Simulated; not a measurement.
# CH8AlN: the cost of one run

Program: an electronic-structure code. Level of theory: UKS PBE/def2-SVP. These are calculated values, not measurements.

### 1 The structure to begin with

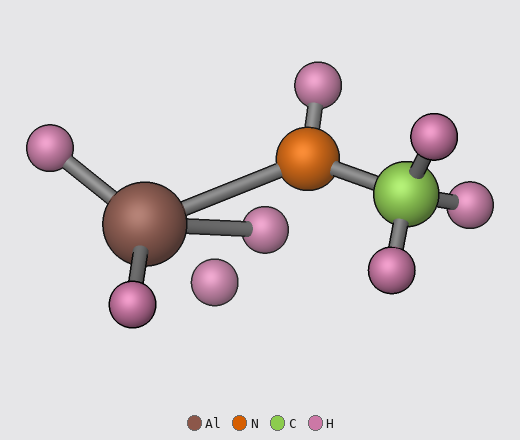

The starting structure, seen from a free direction (aluminium brown, nitrogen orange, carbon green, hydrogen pink).

Structure file:

```xyz
11

Al   -1.3358    1.1712   -0.1415
N     0.0982   -0.4109    0.5240
C     0.9479   -1.2062   -0.3465
H    -2.5297    1.4541    0.8015
H    -1.5748    1.3338   -1.6616
H     0.4555    0.8842    0.6206
H     0.4202    1.8663    0.5243
H     0.0021   -0.8646    1.4271
H     0.9774   -0.7381   -1.3306
H     0.5678   -2.2261   -0.4592
H     1.9712   -1.2638    0.0420
```

### 2 Pulling towards end A

Springs on the bonds that form and break draw the guess towards this end; the thresholds are loose.

File input.yaml:

```yaml
crystal:
  periodic: [false, false, false]
  atoms:
    - { symbol: Al, position_ang: [-1.3358, 1.1712, -0.1415] }
    - { symbol: "N", position_ang: [0.0982, -0.4109, 0.524] }
    - { symbol: C, position_ang: [0.9479, -1.2062, -0.3465] }
    - { symbol: H, position_ang: [-2.5297, 1.4541, 0.8015] }
    - { symbol: H, position_ang: [-1.5748, 1.3338, -1.6616] }
    - { symbol: H, position_ang: [0.4555, 0.8842, 0.6206] }
    - { symbol: H, position_ang: [0.4202, 1.8663, 0.5243] }
    - { symbol: H, position_ang: [0.0021, -0.8646, 1.4271] }
    - { symbol: H, position_ang: [0.9774, -0.7381, -1.3306] }
    - { symbol: H, position_ang: [0.5678, -2.2261, -0.4592] }
    - { symbol: H, position_ang: [1.9712, -1.2638, 0.042] }
magnetization:
  spin_polarized: true
basis:
  gaussian: { orbitals: def2-SVP }
hamiltonian:
  xc: pbe
relax:
  f_tol: 0.15
  max_steps: 25
  restrain:
    - { distance: [0, 6], at: 2.82, k: 30.0 }
    - { distance: [5, 1], at: 2.32, k: 30.0 }
    - { distance: [0, 1], at: 1.92, k: 30.0 }
    - { distance: [5, 6], at: 0.62, k: 30.0 }
```

Command:

```sh
$ dft run input.yaml --threads 2 --pin off --max-ram 3072MiB --backend cpu --events-out ev --progress --plain --runs-dir out
```

What time and memory should one allow on 2 threads of Arm Neoverse V2, shared host?

About 22 s, with a peak of 0.15 GiB.
